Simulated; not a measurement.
A series of calculations on BH3SOF2

## 1. Relaxation

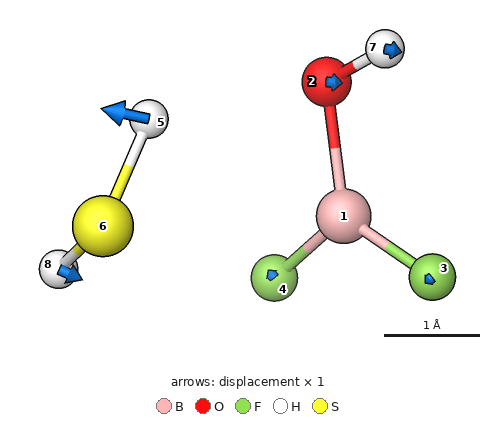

This is a relaxation of BH3SOF2. The starting structure is drawn; blue arrows show the displacements, at their true length. The two geometries are superimposed by the best rigid fit.

The picture is a ball-and-stick view, seen at a tilt.

The run was meant to prepare an end point of a later path (reaction) calculation, from a guessed geometry; whether the relaxed structure still is that end point isn't judged here.

Level of theory: UKS PBE-D4/def2-SVP.

Input
```yaml
crystal:
  periodic: [false, false, false]
  atoms:
    - { symbol: B, position_ang: [-0.529899, 0.793591, -0.557722] }
    - { symbol: O, position_ang: [0.871342, 0.745395, -0.838595] }
    - { symbol: F, position_ang: [-1.429253, 0.335331, -1.42684] }
    - { symbol: F, position_ang: [-0.921665, 1.397601, 0.557706] }
    - { symbol: H, position_ang: [1.049773, -0.988859, 0.620995] }
    - { symbol: S, position_ang: [0.114027, -1.779826, 1.217552] }
    - { symbol: H, position_ang: [1.01144, 0.299752, -1.696139] }
    - { symbol: H, position_ang: [-0.165765, -0.802986, 2.123042] }
magnetization:
  spin_polarized: true
basis:
  gaussian: { orbitals: def2-SVP }
hamiltonian:
  xc: pbe
  dispersion: d4
relax:
  f_tol: 0.03
  max_steps: 50
```

Launched with:
```bash
dft run input.yaml --threads 2 --pin off --max-ram 3072MiB --backend cpu --events-out ev --progress --plain --runs-dir out
```

Question: Which element moves most?

Answer: Hydrogen: up to 0.53 Å, against 0.19 Å for oxygen.

Question: What happened in the run?

Answer: The energy falls by 0.098 eV in 10 accepted moves (11 points after the start). Largest force component: 2.1 eV/Å at the start, 0.012 eV/Å at the end. The line search rejected the trial step at point 10 of the run, counted from 0. H5 moves most after the best rigid fit: 0.53 Å. By element the largest moves are H 0.53 Å, O 0.19 Å, F 0.11 Å, S 0.05 Å, B 0.04 Å. Among the contacts that change: B1–O2 1.430 → 1.358 Å, B1–F3 1.332 → 1.338 Å. Among the angles between lasting bonds that change: B1–O2–H7 109.2° → 111.3°.

Limits of the set-up: the start holds two separate molecules, 2.3 Å apart at their closest, whose relative position is a soft coordinate.

## 2. Relaxation

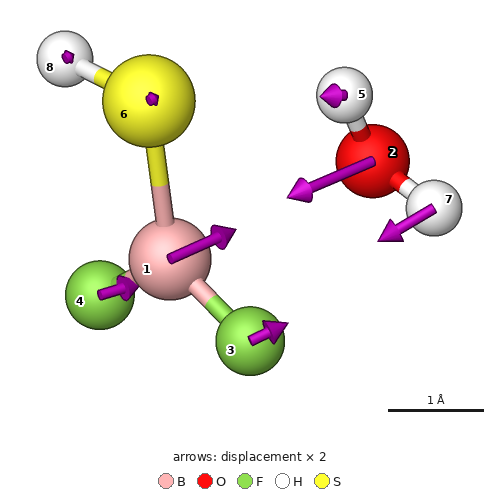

This is a relaxation of BH3SOF2. The starting structure is drawn; purple arrows show the displacements, magnified 2 times. The two geometries are superimposed by the best rigid fit.

A ball-and-stick model, seen at a tilt.

The run was meant to prepare an end point of a later path (reaction) calculation, from a guessed geometry; whether the relaxed structure still is that end point isn't judged here.

Theory: UKS PBE-D4/def2-SVP.

Input file:
```yaml
crystal:
  periodic: [false, false, false]
  atoms:
    - { symbol: B, position_ang: [-1.045511, 0.225736, 0.08987] }
    - { symbol: O, position_ang: [1.597353, 0.458113, -0.786247] }
    - { symbol: F, position_ang: [-1.425133, 0.11546, -1.181718] }
    - { symbol: F, position_ang: [-1.114096, 1.403813, 0.69391] }
    - { symbol: H, position_ang: [1.520365, -0.379957, -0.2931] }
    - { symbol: S, position_ang: [-0.594027, -1.335927, 1.008364] }
    - { symbol: H, position_ang: [1.348597, 0.189666, -1.690959] }
    - { symbol: H, position_ang: [-0.287546, -0.676905, 2.159879] }
magnetization:
  spin_polarized: true
basis:
  gaussian: { orbitals: def2-SVP }
hamiltonian:
  xc: pbe
  dispersion: d4
relax:
  f_tol: 0.03
  max_steps: 50
```

Run as
```bash
dft run input.yaml --threads 2 --pin off --max-ram 3072MiB --backend cpu --events-out ev --progress --plain --runs-dir out
```

Q: What did the optimiser do to the structure, and how much energy did it gain?

A: The atom that moves furthest after the best rigid fit is O2 (0.57 Å). Largest moves by element: O 0.57 Å, B 0.44 Å, H 0.35 Å, F 0.26 Å, S 0.07 Å. Among the contacts that change: B1–O2 2.794 → 1.788 Å, B1–S6 1.867 → 1.905 Å, B1–F3 1.332 → 1.366 Å, B1–F4 1.326 → 1.351 Å. Bond angles that change, for instance: F4–B1–S6 122.1° → 117.8°, F3–B1–S6 118.0° → 113.8°, H5–O2–H7 102.3° → 105.8°. The energy falls by 19.4 kJ/mol in 8 geometry steps. Largest force component: 0.57 eV/Å at the start, 0.024 eV/Å at the end. The run took 7 s on 2 threads of AMD EPYC 9R45 96-Core Processor (Zen 5), on a shared host, peak memory 0.19 GiB.

Limits of the set-up: the start holds two separate molecules, 2.7 Å apart at their closest, whose relative position is a soft coordinate.

## 3. Path

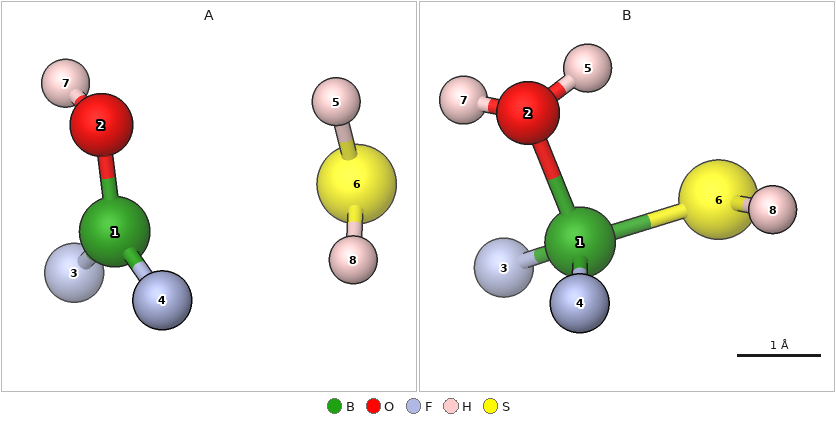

The two relaxed end points of a path for BH$_{3}$SOF$_{2}$, made up at the start of BHOF2 and H2S. A ball-and-stick model, seen face on.

Method: UKS PBE-D4/def2-SVP.

Run with 7 movable images; climbing image; force threshold 0.05 eV/Å; iteration limit 60.

Start:
```xyz
8

B    -0.4881    0.8035   -0.5668
O     0.8056    0.8474   -0.9790
F    -1.4703    0.3057   -1.3271
F    -0.8118    1.3743    0.5977
H     1.3114   -1.2055    1.0298
S     0.0891   -1.7888    1.1680
H     0.9185    0.4064   -1.8398
H    -0.3544   -0.7429    1.9172
```

End:
```xyz
8

B    -0.6302    0.2527   -0.0719
O     1.0816    0.4254   -0.5585
F    -1.2085    0.0899   -1.2990
F    -0.8804    1.4108    0.5768
H     1.3802   -0.4474   -0.1995
S    -0.5519   -1.3462    0.9605
H     1.0689    0.3218   -1.5344
H    -0.2597   -0.7069    2.1260
```

**What barrier does the band find between them, and by what path?**

The highest point, image 6, lies 0.82 eV above the start and 0.35 eV above the end; the end is at +0.47 eV relative to the start. Breaking: H5–S6 (1.36 → 1.62 at the top → 2.43 Å). Forming: B1–S6 (3.17 → 2.12 at the top → 1.90 Å), O2–H5 (2.92 → 1.29 at the top → 0.99 Å). The band converged in 13 iterations. The largest component of the band force went from 5 to 0.033 eV/Å. The climbing image converged on the top of the path. Its vibrational analysis gives one imaginary mode (931i cm⁻¹), as a transition state must have.

Energies of the converged images:

| image | path (Å) | E (eV) |
| --- | --- | --- |
| 0 | 0.00 | 0.000 |
| 1 | 0.33 | 0.004 |
| 2 | 0.66 | 0.016 |
| 3 | 0.99 | 0.058 |
| 4 | 1.32 | 0.207 |
| 5 | 1.66 | 0.543 |
| 6 | 1.99 | 0.818 |
| 7 | 2.39 | 0.544 |
| 8 | 2.80 | 0.470 |

The geometry at the top of the path:

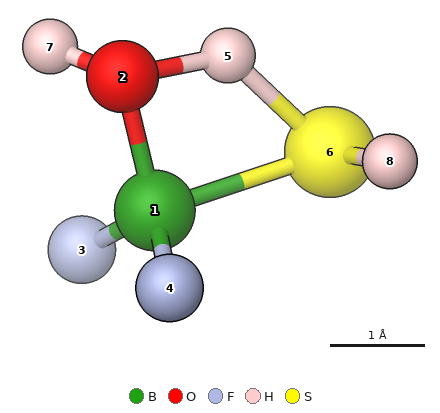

Limits of the set-up: the start holds two separate molecules, 2.5 Å apart at their closest, whose relative position is a soft coordinate.

The run took 66 s on 2 threads of AMD EPYC 9R45 96-Core Processor (Zen 5), on a shared host, peak memory 0.17 GiB.
